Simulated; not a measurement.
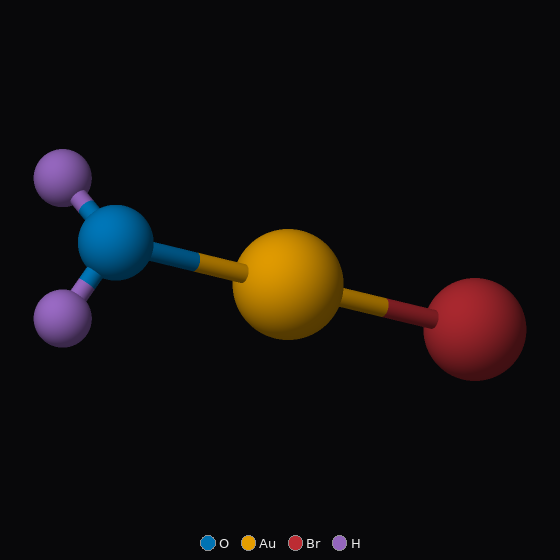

Charge +1, doublet. Geometry: the geometry of the neutral molecule. Other spin states may lie lower. Method: UKS PBE-D4/def2-TZVPP, core potentials on Au.

Q: What is the ⟨S²⟩ of the determinant?

A: 0.752.

Cost: the PBE-D4/def2-TZVPP run behind this (5 atoms in its input) took 24 s of wall time on 2 threads (processor not recorded). The program was a development build.
